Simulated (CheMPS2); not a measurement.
# BH2Br (SMILES [H]B([H])Br): a chain of runs

Aim: a single-point energy (singlet BH2Br, DMRG-CASPT2(6,5)/6-31G), then a single-point energy (triplet BH2Br, DMRG-CASPT2(6,5)/6-31G), then the energy (singlet BH2Br, DMRG-CASPT2(6,5)/6-31G) of BBrH2. 

The calculation is run with CheMPS2 1.8.12.

### Step 1. Starting point

BH2Br has 4 atoms, charge 0, and is taken as a singlet. SMILES: `[H]B([H])Br`. The coordinates come from a GFN2-xTB relaxation.

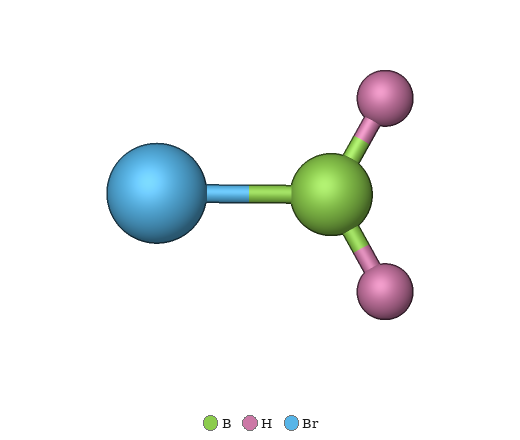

The structure, seen from a chosen angle (boron green, hydrogen pink, bromine blue).

### Step 2. A single-point energy at DMRG-CASPT2(6,5)/6-31G (active rotation L, ground state) (run 1)

Contents of prepare.py:

```python
from pyscf import ao2mo, cc, gto, mcscf, scf
from pyscf.tools import fcidump

mol = gto.M(atom=[
    ("B", (0.091040, 0.150920, -0.000430)),
    ("H", (1.259830, 0.109070, 0.015270)),
    ("H", (-0.490130, 1.165750, -0.019120)),
    ("Br", (-0.860740, -1.425740, 0.004280)),
], basis="6-31g", charge=0, verbose=3, max_memory=2000)
print("basis functions = %d" % (mol.nao))
mf = scf.RHF(mol)
mf.conv_tol = 1e-10
mf.max_cycle = 200
mf.kernel()
if not mf.converged:
    mf = mf.newton().run(mf.mo_coeff, mf.mo_occ)
print(f"E(HF) = {mf.e_tot:.10f}")
# CCSD natural orbitals
occ_no, mo = mcscf.addons.make_natural_orbitals(cc.CCSD(mf, frozen=10).run())
mf.mo_coeff = mo
# write the integrals of the correlated orbitals
cas = mcscf.CASCI(mf, 30, 22)
h1, ecore = cas.get_h1eff()
fcidump.from_integrals("FCIDUMP", h1, cas.get_h2eff(), 30, 22, nuc=ecore, ms=0)
```

Contents of chemps2.input:

```
FCIDUMP = FCIDUMP
GROUP = 0
MULTIPLICITY = 1
NELECTRONS = 22
IRREP = 0
EXCITATION = 0
SWEEP_STATES = 25, 50, 100, 100
SWEEP_ENERGY_CONV = 1e-05, 1e-05, 1e-05, 1e-07
SWEEP_MAX_SWEEPS = 2, 4, 4, 6
SWEEP_NOISE_PREFAC = 0.05, 0.05, 0.005, 0.0
SWEEP_DVDSON_RTOL = 3e-05, 3e-05, 3e-05, 3e-06
NOCC = 8
NACT = 5
NVIR = 17
SCF_STATE_AVG = FALSE
SCF_GRAD_THR = 1e-5
SCF_MAX_ITER = 40
SCF_DIIS_THR = 0.0
SCF_ACTIVE_SPACE = L
CASPT2_CALC = TRUE
CASPT2_ORBS = A
CASPT2_IPEA = 0.25
CASPT2_IMAG = 0.2
CASPT2_CUMUL = FALSE
PRINT_CORR = FALSE
TMP_FOLDER = .
```

Run with:

```console
$ python prepare.py && chemps2 --file=chemps2.input
```

Log:

```text
$ python prepare.py
basis functions = 40
converged SCF energy = -2597.88958258916
E(HF) = -2597.8895825892
E(CCSD) = -2598.120815845882  E_corr = -0.23123325672491

$ chemps2 --file=chemps2.input

Running chemps2 version 1.8.12 () with the following options:

[... 54 lines left out ...]
***     Minimum energy           = -2597.89827196117
[... 48 lines left out ...]
***     Minimum energy           = -2597.89827196117
[... 79 lines left out ...]
***     Maximum discarded weight during the last sweep     = 0
[... 87 lines left out ...]
***     Maximum discarded weight during the last sweep     = 0
[... 127 lines left out ...]
***     Maximum discarded weight during the last sweep     = 0
[... 71 lines left out ...]
CASPT2 : Reference weight     = 0.960708880268821
[... 3 lines left out ...]
E_CASSCF + E_CASPT2 = E_0 + E_1 + E_2 = -2598.11443197998
```

It took 5.6 s on 1 thread of Arm Neoverse V2, shared host; peak memory 0.13 GiB.

### Step 3. The triplet: a single-point energy at DMRG-CASPT2(6,5)/6-31G (active rotation L, ground state) (run 2)

Contents of prepare.py:

```python
from pyscf import ao2mo, cc, gto, mcscf, scf
from pyscf.tools import fcidump

geom = """
B      0.091040     0.150920    -0.000430
H      1.259830     0.109070     0.015270
H     -0.490130     1.165750    -0.019120
Br    -0.860740    -1.425740     0.004280
"""
mol = gto.M(
    atom=geom,
    basis="6-31g",
    charge=0,
    spin=2,
    verbose=4,
    max_memory=2000,
)
print("basis functions               : %d" % (mol.nao))
mf = scf.ROHF(mol)
mf.conv_tol = 1e-10
mf.max_cycle = 200
mf.kernel()
if not mf.converged:
    mf = mf.newton().run(mf.mo_coeff, mf.mo_occ)
print("reference energy              : %.10f" % (mf.e_tot))
# CCSD natural orbitals
occ_no, mo = mcscf.addons.make_natural_orbitals(cc.CCSD(mf.to_uhf(), frozen=10).run())
mf.mo_coeff = mo
# write the integrals of the correlated orbitals
cas = mcscf.CASCI(mf, 30, 22)
h1, ecore = cas.get_h1eff()
fcidump.from_integrals("FCIDUMP", h1, cas.get_h2eff(), 30, 22, nuc=ecore, ms=2)
```

chemps2.input, as its differences from that of step 2:

```diff
@@ -2,3 +2,3 @@
 GROUP = 0
-MULTIPLICITY = 1
+MULTIPLICITY = 3
 NELECTRONS = 22
```

Run with:

```console
$ python prepare.py && chemps2 --file=chemps2.input
```

Log:

```text
$ python prepare.py

[... 70 lines left out ...]
reference energy              : -2597.7123998434
[... 126 lines left out ...]
***     Minimum energy           = -2597.71571763865
[... 37 lines left out ...]
***     Maximum discarded weight = 0
[... 79 lines left out ...]
***     Maximum discarded weight during the last sweep     = 0
[... 102 lines left out ...]
***     Maximum discarded weight = 0
[... 64 lines left out ...]
CASPT2 : Reference weight     = 0.956128005226313
[... 3 lines left out ...]
E_CASSCF + E_CASPT2 = E_0 + E_1 + E_2 = -2597.93602198882
```

Run time: 5.2 s. Hardware: 1 thread of Arm Neoverse V2, shared host; peak memory 0.16 GiB.

### Step 4. The distorted shape: a single-point energy at DMRG-CASPT2(6,5)/6-31G (active rotation L, ground state) (run 3)

Contents of integrals.py:

```python
from pyscf import ao2mo, cc, gto, mcscf, scf
from pyscf.tools import fcidump

geom = """
B      0.566924     0.939240    -0.002785
H      1.735714     0.897390     0.012915
H     -0.014246     1.954070    -0.021475
Br    -0.860740    -1.425740     0.004280
"""
mol = gto.M(
    atom=geom,
    basis="6-31g",
    spin=0,
    verbose=3,
    max_memory=2000,
)
print("basis functions = %d" % (mol.nao))
mf = scf.RHF(mol)
mf.conv_tol = 1e-10
mf.max_cycle = 200
mf.kernel()
if not mf.converged:
    mf = mf.newton().run(mf.mo_coeff, mf.mo_occ)
print(f"E(SCF) = {mf.e_tot:.10f}")
# CCSD natural orbitals
occ_no, mo = mcscf.addons.make_natural_orbitals(cc.CCSD(mf, frozen=10).run())
mf.mo_coeff = mo
# write the integrals of the correlated orbitals
cas = mcscf.CASCI(mf, 30, 22)
h1, ecore = cas.get_h1eff()
fcidump.from_integrals("FCIDUMP", h1, cas.get_h2eff(), 30, 22, nuc=ecore, ms=0)
```

Contents of dmrg.input:

```
FCIDUMP = FCIDUMP
GROUP = 0
MULTIPLICITY = 1
NELECTRONS = 22
IRREP = 0
EXCITATION = 0
SWEEP_STATES = 25, 50, 100, 100
SWEEP_ENERGY_CONV = 1e-05, 1e-05, 1e-05, 1e-07
SWEEP_MAX_SWEEPS = 2, 4, 4, 6
SWEEP_NOISE_PREFAC = 0.05, 0.05, 0.005, 0.0
SWEEP_DVDSON_RTOL = 3e-05, 3e-05, 3e-05, 3e-06
NOCC = 8
NACT = 5
NVIR = 17
SCF_STATE_AVG = FALSE
SCF_GRAD_THR = 1e-5
SCF_MAX_ITER = 40
SCF_DIIS_THR = 0.0
SCF_ACTIVE_SPACE = L
CASPT2_CALC = TRUE
CASPT2_ORBS = A
CASPT2_IPEA = 0.25
CASPT2_IMAG = 0.2
CASPT2_CUMUL = FALSE
PRINT_CORR = FALSE
TMP_FOLDER = .
```

Run with:

```console
$ python integrals.py && chemps2 --file=dmrg.input
```

Log:

```text
$ python integrals.py
basis functions = 40
converged SCF energy = -2597.8132122903
E(SCF) = -2597.8132122903
E(CCSD) = -2598.049507906127  E_corr = -0.2362956158299273

$ chemps2 --file=dmrg.input

Running chemps2 version 1.8.12 () with the following options:

[... 82 lines left out ...]
***     Maximum discarded weight = 0
[... 43 lines left out ...]
***     Maximum discarded weight = 0
[... 96 lines left out ...]
***     Maximum discarded weight during the last sweep     = 0
[... 117 lines left out ...]
***     Minimum energy           = -2597.8559225572
[... 65 lines left out ...]
CASPT2 : Reference weight     = 0.964069645823374
[... 3 lines left out ...]
E_CASSCF + E_CASPT2 = E_0 + E_1 + E_2 = -2598.04474607437
```

Wall time 4.2 s (1 thread of Arm Neoverse V2, shared host); peak memory 0.13 GiB.

### Step 5. What came out

| quantity | value |
| --- | --- |
| run 1, DMRG-CASPT2(6,5)/6-31G: total energy | -2598.11443 Eh |
| triplet: total energy | -2597.93602 Eh |
| distorted shape: total energy | -2598.04475 Eh |
| vertical energy of the triplet above the singlet | 4.855 eV |
| energy change with the B1–Br4 bond stretched from 1.842 to 2.762 Å | 1.896 eV |

At this shape the triplet lies 4.85 eV (112 kcal/mol) above the singlet. With the B1–Br4 bond stretched from 1.842 to 2.762 Å the energy rises by 1.90 eV (183 kJ/mol). The first shape isn't relaxed at this level, so the change isn't measured from a minimum.
